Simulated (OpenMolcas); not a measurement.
**doublet CH3Li+, step by step**

We compute a single-point energy (ROHF/STO-3G), then the energy (CASSCF(7,11)/STO-3G), then a single-point energy (CASPT2(7,11)/STO-3G), then a single-point energy, then a single-point energy (SC-NEVPT2(7,11)/STO-3G), then the energy, then the energy (MC-PDFT[tPBE](7,11)/STO-3G) of doublet CH3Li+. 

The results are computed with OpenMolcas 26.06.

## 1. The molecule

The species is CH3Li+ (5 atoms), meant as a doublet with charge +1. SMILES of the parent species: `[Li][CH3]`. Geometry: a GFN2-xTB relaxation, a rough one for these elements and not checked as a minimum. That shape belongs to the parent species and isn't relaxed for this state.

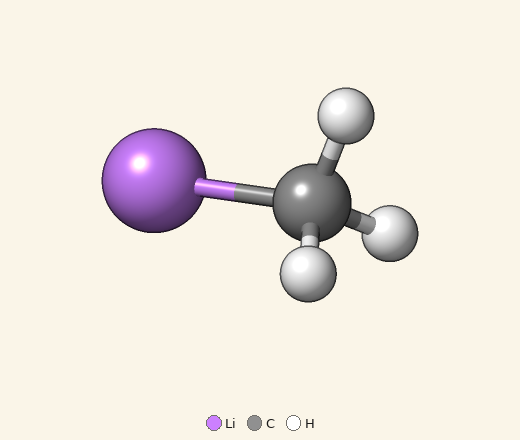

Viewed from a chosen angle; lithium purple, carbon grey, hydrogen white.

## 2. A single-point energy at ROHF/STO-3G (run 1)

geom.xyz reads:

```xyz
5

Li     1.377040     0.855360    -0.766380
C     -0.094160    -0.057620     0.049000
H     -0.101800    -1.135390    -0.142260
H     -0.106170     0.039000     1.140100
H     -1.074900     0.298640    -0.280460
```

step1.inp reads:

```
* CH3Li Hartree-Fock

&GATEWAY
  BasLib=$CurrDir
  Coord=geom.xyz
  Basis=STO-3G
  Group=NoSym

&SEWARD

&SCF
  UHF
  Charge=1
  Spin=2
  PrOrbitals=1 1

&RASSCF
  FileOrb=$Project.UnaOrb
  Spin=2
  Nactel=1 0 0
  Inactive=5
  Ras2=1
  OutOrbitals=Canonical
  OrbListing=Nothing
```

The basis set STO-3G is read from a file made from the Basis Set Exchange's data (not shown).

On the command line:

```bash
$ export MOLCAS_MEM=1860
$ pymolcas step1.inp > step1.log
```

Standard output:

```text
--- Start Module: gateway ---
[...]
--- Stop Module: gateway /rc=_RC_ALL_IS_WELL_ ---
[...]
      Basis functions           13
[...]
--- Start Module: scf ---
[...]
       Convergence after  13 Iterations
[...]
::    Total SCF energy                                -46.2263103696
[...]
      Total spin, S                                     0.5024805081
[...]
--- Stop Module: scf /rc=_RC_ALL_IS_WELL_ ---
--- Start Module: rasscf ---
[...]
      Number of active orbitals                  1
[...]
      Spin quantum number                      0.5
[...]
      Active orbitals                            1
[...]
      Number of CSFs                             1
[...]
      Number of root(s) required                 1
[...]
      Convergence after  6 iterations
[...]
      printout of CI-coefficients larger than  0.05 for root  1
      energy=     -46.225188
      conf/sym  1     Coeff  Weight
             1  u   1.00000 1.00000
      Natural orbitals and occupation numbers for root  1
      sym 1:   1.000000
      ************************************************************************************************************************
      *                                                    Final results                                                     *
[...]
::    RASSCF root number  1 Total energy:    -46.22518838
[...]
      Total electronic charge=   11.000000
      Total            charge=    1.000000
[...]
      Dipole Moment (debye):
      Origin of the operator (angstrom)=    0.3284    0.2044   -0.1845
                   X=  3.5367E+00               Y=  2.1929E+00               Z= -1.9530E+00           Total=  4.5969E+00
      Center of Charge (angstrom)
[...]
--- Stop Module: rasscf /rc=_RC_ALL_IS_WELL_ ---
[...]
```

Run time: 2.3 s. Hardware: 1 thread of Arm Neoverse V1, shared host; peak memory 0.37 GiB.

## 3. A single-point energy at CASSCF(7,11)/STO-3G (run 2)

geom.xyz is that of step 2.

step2.inp reads:

```
>>> EXPORT MOLCAS_PRINT=2

&GATEWAY
 BASLIB=$CurrDir
 COORD=geom.xyz
 BASIS=STO-3G
 GROUP=NoSym

&SEWARD

&RASSCF
 FILEORB=$CurrDir/step1.RasOrb
 SPIN=2
 NACTEL=7 0 0
 INACTIVE=2
 RAS2=11
 ORBLISTING=Nothing
```

The basis set STO-3G is read from a file made from the Basis Set Exchange's data (not shown).

On the command line:

```bash
$ export MOLCAS_MEM=1860
$ pymolcas step2.inp > step2.log
```

Standard output:

```text
--- Start Module: gateway ---
[...]
--- Stop Module: gateway /rc=_RC_ALL_IS_WELL_ ---
--- Start Module: seward ---
[...]
      Basis functions           13
--- Stop Module: seward /rc=_RC_ALL_IS_WELL_ ---
--- Start Module: rasscf ---
[...]
      Number of active orbitals                 11
[...]
      Spin quantum number                      0.5
[...]
      Active orbitals                           11
[...]
      Number of CSFs                         29040
[...]
      Number of root(s) required                 1
[...]
      Convergence after  5 iterations
[...]
      printout of CI-coefficients larger than  0.05 for root  1
      energy=     -46.293438
      conf/sym  11111111111     Coeff  Weight
             1  222u0000000   0.97934 0.95911
          2114  220u0000200   0.07193 0.00517
          2178  u2du0000u0d   0.05315 0.00283
          2196  202u0000020   0.07167 0.00514
          2229  ud2u00000ud   0.05340 0.00285
      Natural orbitals and occupation numbers for root  1
      sym 1:   1.981448   1.972145   1.972075   0.997995   0.000014   0.001035   0.001038   0.005014   0.024809   0.024763
               0.019664
[...]
::    RASSCF root number  1 Total energy:    -46.29343849
[...]
      Total electronic charge=   11.000000
      Total            charge=    1.000000
[...]
      Dipole Moment (debye):
      Origin of the operator (angstrom)=    0.3284    0.2044   -0.1845
                   X=  3.4830E+00               Y=  2.1596E+00               Z= -1.9231E+00           Total=  4.5270E+00
      Center of Charge (angstrom)
[...]
--- Stop Module: rasscf /rc=_RC_ALL_IS_WELL_ ---
[...]
```

Wall time 2.4 s (1 thread of Arm Neoverse V1, shared host); peak memory 0.37 GiB.

## 4. A single-point energy at CASPT2(7,11)/STO-3G (run 3)

geom.xyz is that of step 3.

step3.input reads:

```
* CH3Li CASPT2

&GATEWAY
 BasLib
 $CurrDir
 Coord
 geom.xyz
 Basis
 STO-3G
 Group
 NoSym

&SEWARD

&RASSCF
 FileOrb
 $CurrDir/step2.RasOrb
 Spin
 2
 Nactel
 7 0 0
 Inactive
 2
 Ras2
 11
 OrbListing
 Nothing

&CASPT2
 IPEA
 0.25
 Imaginary
 0.1
 Frozen
 1
```

The basis set STO-3G is read from a file made from the Basis Set Exchange's data (not shown).

On the command line:

```bash
$ export MOLCAS_MEM=1860
$ pymolcas step3.input > step3.log
```

Standard output:

```text
--- Start Module: gateway ---
[...]
--- Stop Module: gateway /rc=_RC_ALL_IS_WELL_ ---
[...]
      Basis functions           13
[...]
--- Start Module: rasscf ---
[...]
      Number of active orbitals                 11
[...]
      Spin quantum number                      0.5
[...]
      Active orbitals                           11
[...]
      Number of CSFs                         29040
[...]
      Number of root(s) required                 1
[...]
      Convergence after  5 iterations
[...]
      printout of CI-coefficients larger than  0.05 for root  1
      energy=     -46.293438
      conf/sym  11111111111     Coeff  Weight
             1  222u0000000   0.97934 0.95911
          2114  220u0000200   0.07193 0.00517
          2178  u2du0000u0d   0.05315 0.00283
          2196  202u0000020   0.07167 0.00514
          2229  ud2u00000ud   0.05340 0.00285
      Natural orbitals and occupation numbers for root  1
      sym 1:   1.981448   1.972145   1.972075   0.997995   0.000014   0.001035   0.001038   0.005014   0.024809   0.024763
               0.019664
[...]
::    RASSCF root number  1 Total energy:    -46.29343849
[...]
      Total electronic charge=   11.000000
      Total            charge=    1.000000
[...]
      Dipole Moment (debye):
      Origin of the operator (angstrom)=    0.3284    0.2044   -0.1845
                   X=  3.4830E+00               Y=  2.1596E+00               Z= -1.9231E+00           Total=  4.5270E+00
      Center of Charge (angstrom)
[...]
--- Stop Module: rasscf /rc=_RC_ALL_IS_WELL_ ---
[...]
--- Start Module: caspt2 ---
[...]
      E2 (Variational):          -0.0002847296
      Total energy:             -46.2937232176
[...]
      Reference weight:           0.99994
[...]
::    CASPT2 Root  1     Total energy:    -46.29372322
[...]
--- Stop Module: caspt2 /rc=_RC_ALL_IS_WELL_ ---
[...]
```

It took 13 s on 1 thread of Arm Neoverse V1, shared host; peak memory 0.37 GiB.

## 5. The energy at CASPT2[IPEA 0](7,11)/STO-3G (run 4)

geom.xyz is that of step 4.

step4.input reads:

```
&GATEWAY
BASLIB=$CurrDir
COORD=geom.xyz
BASIS=STO-3G
GROUP=NoSym
&SEWARD
&RASSCF
FILEORB=$CurrDir/step2.RasOrb
SPIN=2
NACTEL=7 0 0
INACTIVE=2
RAS2=11
ORBLISTING=Nothing
&CASPT2
IPEA=0
IMAGINARY=0.1
FROZEN=1
```

The basis set STO-3G is read from a file made from the Basis Set Exchange's data (not shown).

On the command line:

```bash
$ export MOLCAS_MEM=1860
$ pymolcas step4.input > step4.log
```

Standard output:

```text
--- Start Module: gateway ---
[...]
--- Stop Module: gateway /rc=_RC_ALL_IS_WELL_ ---
[...]
      Basis functions           13
[...]
--- Start Module: rasscf ---
[...]
      Number of active orbitals                 11
[...]
      Spin quantum number                      0.5
[...]
      Active orbitals                           11
[...]
      Number of CSFs                         29040
[...]
      Number of root(s) required                 1
[...]
      Convergence after  5 iterations
[...]
      printout of CI-coefficients larger than  0.05 for root  1
      energy=     -46.293438
      conf/sym  11111111111     Coeff  Weight
             1  222u0000000   0.97934 0.95911
          2114  220u0000200   0.07193 0.00517
          2178  u2du0000u0d   0.05315 0.00283
          2196  202u0000020   0.07167 0.00514
          2229  ud2u00000ud   0.05340 0.00285
      Natural orbitals and occupation numbers for root  1
      sym 1:   1.981448   1.972145   1.972075   0.997995   0.000014   0.001035   0.001038   0.005014   0.024809   0.024763
               0.019664
[...]
::    RASSCF root number  1 Total energy:    -46.29343849
[...]
      Total electronic charge=   11.000000
      Total            charge=    1.000000
[...]
      Dipole Moment (debye):
      Origin of the operator (angstrom)=    0.3284    0.2044   -0.1845
                   X=  3.4830E+00               Y=  2.1596E+00               Z= -1.9231E+00           Total=  4.5270E+00
      Center of Charge (angstrom)
[...]
--- Stop Module: rasscf /rc=_RC_ALL_IS_WELL_ ---
[...]
--- Start Module: caspt2 ---
[...]
      E2 (Variational):          -0.0002877425
      Total energy:             -46.2937262304
[...]
      Reference weight:           0.99994
[...]
::    CASPT2 Root  1     Total energy:    -46.29372623
[...]
--- Stop Module: caspt2 /rc=_RC_ALL_IS_WELL_ ---
[...]
```

It took 13 s on 1 thread of Arm Neoverse V1, shared host; peak memory 0.37 GiB.

## 6. A single-point energy at SC-NEVPT2(7,11)/STO-3G (run 5)

geom.xyz is that of step 5.

step5.inp reads:

```
* CH3Li NEVPT2
>>> EXPORT MOLCAS_PRINT=2
&GATEWAY
BasLib=$CurrDir
Coord=geom.xyz
Basis=STO-3G
Group=NoSym
&SEWARD
&RASSCF
FileOrb=$CurrDir/step2.RasOrb
Spin=2
Nactel=7 0 0
Inactive=2
Ras2=11
OrbListing=Nothing
&CASPT2
SC-NEVPT2
Frozen=1
```

The basis set STO-3G is read from a file made from the Basis Set Exchange's data (not shown).

On the command line:

```bash
$ export MOLCAS_MEM=1860
$ pymolcas step5.inp > step5.log
```

Standard output:

```text
--- Start Module: gateway ---
[...]
--- Stop Module: gateway /rc=_RC_ALL_IS_WELL_ ---
[...]
      Basis functions           13
[...]
--- Start Module: rasscf ---
[...]
      Number of active orbitals                 11
[...]
      Spin quantum number                      0.5
[...]
      Active orbitals                           11
[...]
      Number of CSFs                         29040
[...]
      Number of root(s) required                 1
[...]
      Convergence after  5 iterations
[...]
      printout of CI-coefficients larger than  0.05 for root  1
      energy=     -46.293438
      conf/sym  11111111111     Coeff  Weight
             1  222u0000000   0.97934 0.95911
          2114  220u0000200   0.07193 0.00517
          2178  u2du0000u0d   0.05315 0.00283
          2196  202u0000020   0.07167 0.00514
          2229  ud2u00000ud   0.05340 0.00285
      Natural orbitals and occupation numbers for root  1
      sym 1:   1.981448   1.972145   1.972075   0.997995   0.000014   0.001035   0.001038   0.005014   0.024809   0.024763
               0.019664
[...]
::    RASSCF root number  1 Total energy:    -46.29343849
[...]
      Total electronic charge=   11.000000
      Total            charge=    1.000000
[...]
      Dipole Moment (debye):
      Origin of the operator (angstrom)=    0.3284    0.2044   -0.1845
                   X=  3.4830E+00               Y=  2.1596E+00               Z= -1.9231E+00           Total=  4.5270E+00
      Center of Charge (angstrom)
[...]
--- Stop Module: rasscf /rc=_RC_ALL_IS_WELL_ ---
[...]
--- Start Module: caspt2 ---
[...]
      E2 (Variational):          -0.0002732141
[...]
      E2 (Variational):          -0.0002718255
      Total energy:             -46.2937103134
[...]
      Reference weight:           0.99994
[...]
::    SC-NEVPT2 Root  1     Total energy:    -46.29371031
[...]
--- Stop Module: caspt2 /rc=_RC_ALL_IS_WELL_ ---
[...]
```

Run time: 26 s. Hardware: 1 thread of Arm Neoverse V1, shared host; peak memory 0.37 GiB.

## 7. A single-point energy at PC-NEVPT2(7,11)/STO-3G (run 6)

geom.xyz is that of step 6.

step6.inp reads:

```
* CH3Li NEVPT2

&GATEWAY
  BasLib=$CurrDir
  Coord=geom.xyz
  Basis=STO-3G
  Group=NoSym

&SEWARD

&RASSCF
  FileOrb=$CurrDir/step2.RasOrb
  Spin=2
  Nactel=7 0 0
  Inactive=2
  Ras2=11
  OrbListing=Nothing

&CASPT2
  PC-NEVPT2
  Frozen=1
```

The basis set STO-3G is read from a file made from the Basis Set Exchange's data (not shown).

On the command line:

```bash
$ export MOLCAS_MEM=1860
$ pymolcas step6.inp > step6.log
```

Standard output:

```text
--- Start Module: gateway ---
[...]
--- Stop Module: gateway /rc=_RC_ALL_IS_WELL_ ---
[...]
      Basis functions           13
[...]
--- Start Module: rasscf ---
[...]
      Number of active orbitals                 11
[...]
      Spin quantum number                      0.5
[...]
      Active orbitals                           11
[...]
      Number of CSFs                         29040
[...]
      Number of root(s) required                 1
[...]
      Convergence after  5 iterations
[...]
      printout of CI-coefficients larger than  0.05 for root  1
      energy=     -46.293438
      conf/sym  11111111111     Coeff  Weight
             1  222u0000000   0.97934 0.95911
          2114  220u0000200   0.07193 0.00517
          2178  u2du0000u0d   0.05315 0.00283
          2196  202u0000020   0.07167 0.00514
          2229  ud2u00000ud   0.05340 0.00285
      Natural orbitals and occupation numbers for root  1
      sym 1:   1.981448   1.972145   1.972075   0.997995   0.000014   0.001035   0.001038   0.005014   0.024809   0.024763
               0.019664
[...]
::    RASSCF root number  1 Total energy:    -46.29343849
[...]
      Total electronic charge=   11.000000
      Total            charge=    1.000000
[...]
      Dipole Moment (debye):
      Origin of the operator (angstrom)=    0.3284    0.2044   -0.1845
                   X=  3.4830E+00               Y=  2.1596E+00               Z= -1.9231E+00           Total=  4.5270E+00
      Center of Charge (angstrom)
[...]
--- Stop Module: rasscf /rc=_RC_ALL_IS_WELL_ ---
[...]
--- Start Module: caspt2 ---
[...]
      E2 (Variational):          -0.0002732141
[...]
      E2 (Variational):          -0.0002718255
      Total energy:             -46.2937103134
[...]
      Reference weight:           0.99994
[...]
::    PC-NEVPT2 Root  1     Total energy:    -46.29371170
[...]
--- Stop Module: caspt2 /rc=_RC_ALL_IS_WELL_ ---
[...]
```

It took 28 s on 1 thread of Arm Neoverse V1, shared host; peak memory 0.37 GiB.

## 8. The energy at MC-PDFT[tPBE](7,11)/STO-3G (run 7)

geom.xyz is that of step 7.

step7.input reads:

```
* CH3Li MC-PDFT

&GATEWAY
 BasLib
 $CurrDir
 Coord
 geom.xyz
 Basis
 STO-3G
 Group
 NoSym

&SEWARD

&RASSCF
 FileOrb
 $CurrDir/step2.RasOrb
 Spin
 2
 Nactel
 7 0 0
 Inactive
 2
 Ras2
 11
 OrbListing
 Nothing

&MCPDFT
 KSDFT
 T:PBE
```

The basis set STO-3G is read from a file made from the Basis Set Exchange's data (not shown).

On the command line:

```bash
$ export MOLCAS_MEM=1860
$ pymolcas step7.input > step7.log
```

Standard output:

```text
--- Start Module: gateway ---
[...]
--- Stop Module: gateway /rc=_RC_ALL_IS_WELL_ ---
[...]
      Basis functions           13
[...]
--- Start Module: rasscf ---
[...]
      Number of active orbitals                 11
[...]
      Spin quantum number                      0.5
[...]
      Active orbitals                           11
[...]
      Number of CSFs                         29040
[...]
      Number of root(s) required                 1
[...]
      Convergence after  5 iterations
[...]
      printout of CI-coefficients larger than  0.05 for root  1
      energy=     -46.293438
      conf/sym  11111111111     Coeff  Weight
             1  222u0000000   0.97934 0.95911
          2114  220u0000200   0.07193 0.00517
          2178  u2du0000u0d   0.05315 0.00283
          2196  202u0000020   0.07167 0.00514
          2229  ud2u00000ud   0.05340 0.00285
      Natural orbitals and occupation numbers for root  1
      sym 1:   1.981448   1.972145   1.972075   0.997995   0.000014   0.001035   0.001038   0.005014   0.024809   0.024763
               0.019664
[...]
::    RASSCF root number  1 Total energy:    -46.29343849
[...]
      Total electronic charge=   11.000000
      Total            charge=    1.000000
[...]
      Dipole Moment (debye):
      Origin of the operator (angstrom)=    0.3284    0.2044   -0.1845
                   X=  3.4830E+00               Y=  2.1596E+00               Z= -1.9231E+00           Total=  4.5270E+00
      Center of Charge (angstrom)
[...]
--- Stop Module: rasscf /rc=_RC_ALL_IS_WELL_ ---
[...]
--- Start Module: mcpdft ---
[...]
::    MCPDFT root number  1 Total energy:    -46.44313567
--- Stop Module: mcpdft /rc=_RC_ALL_IS_WELL_ ---
[...]
```

Wall time 3.3 s (1 thread of Arm Neoverse V1, shared host); peak memory 0.37 GiB.

## 9. Outcome

| quantity | value |
| --- | --- |
| run 1, ROHF/STO-3G: total energy | -46.22519 Eh |
| run 2, CASSCF(7,11)/STO-3G: total energy | -46.29344 Eh |
| run 3, CASPT2(7,11)/STO-3G: total energy | -46.29372 Eh |
| run 4, CASPT2[IPEA 0](7,11)/STO-3G: total energy | -46.29373 Eh |
| run 5, SC-NEVPT2(7,11)/STO-3G: total energy | -46.29371 Eh |
| run 6, PC-NEVPT2(7,11)/STO-3G: total energy | -46.29371 Eh |
| run 7, MC-PDFT[tPBE](7,11)/STO-3G: total energy | -46.44314 Eh |

What this shows: Mulliken charges (run 3, CASPT2(7,11)/STO-3G) of the CASSCF density run from -0.19 on C2 to +0.77 on Li1; they depend strongly on the basis. Mulliken charges (run 4, CASPT2[IPEA 0](7,11)/STO-3G) of the CASSCF density run from -0.19 on C2 to +0.77 on Li1.
